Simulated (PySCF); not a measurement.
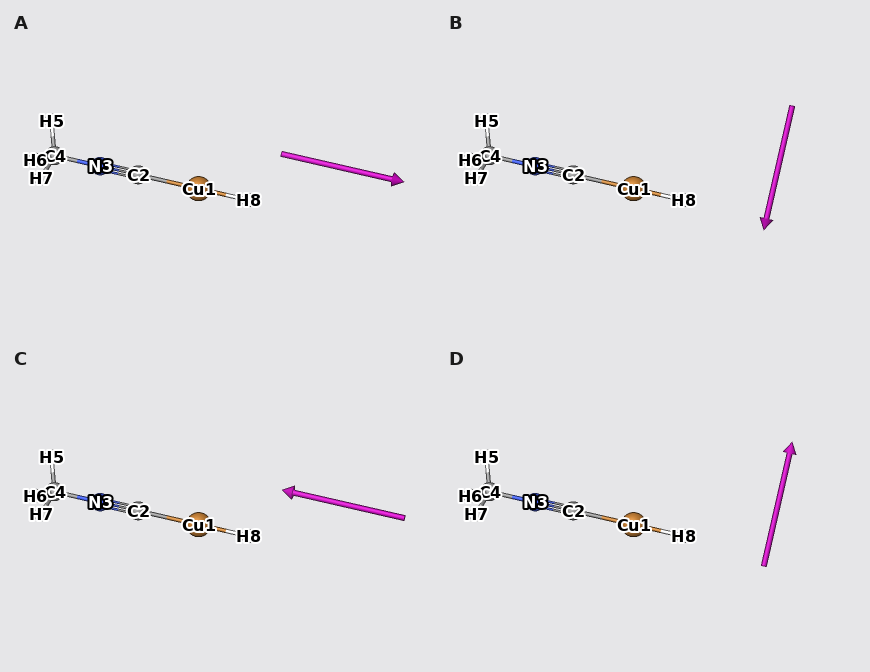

The same molecule four times, each with an arrow. The species is neutral and a spin singlet. Computed geometry: PBE0-D3(BJ)/def2-SVP optimisation. No frequency run is at hand to confirm it as a minimum. Method: ωB97X-D/def2-SVPD, gas phase (PySCF 2.14.0).

**Which arrow points along the dipole moment, from the negative to the positive end?**

C. The dipole moment is 8.68 D; it points from the side of H8 to the side of H5, H6, H7 (the outermost atoms at the two ends).

Timing: the TDDFT wB97X-D/def2-SVPD run behind this (8 atoms in its input) took 14 s (wall time) on one thread (processor not recorded).
